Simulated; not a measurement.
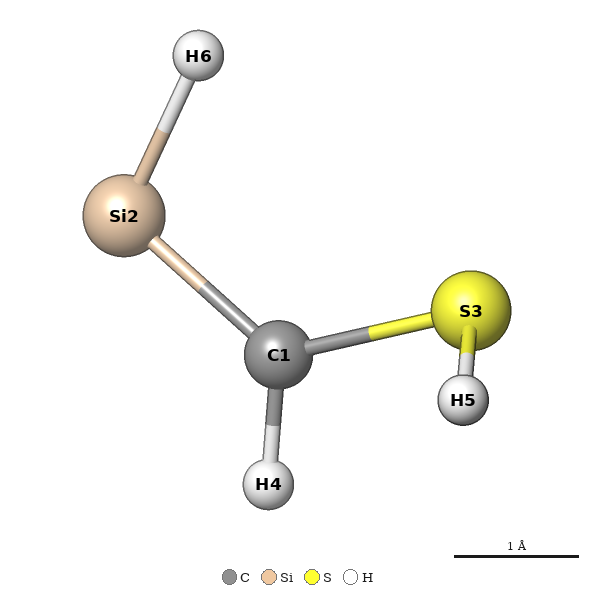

Orthographic view with a scale bar. The species has charge −1 and is a spin singlet. The geometry was computed by an optimisation with PBE0-D4/def2-TZVPD. No frequency run is at hand to confirm it as a minimum.

Reconstruct the coordinates (Å) as seen: x to the right, y up, z towards the viewer, origin at the mean of the atomic positions.

```xyz
6
CH3SSi
C   -0.18  -0.42  -0.32
Si  -1.43   0.71  -0.84
S    1.38  -0.06   0.44
H   -0.26  -1.47  -0.60
H    1.32  -0.78   1.58
H   -0.83   2.01  -0.26
```

Time and hardware: the PBE0-D4/def2-TZVPD run behind this (6 atoms in its input) took 30 s (wall time) on 2 threads of Arm Neoverse V2. The host was shared, and the program was a development build.
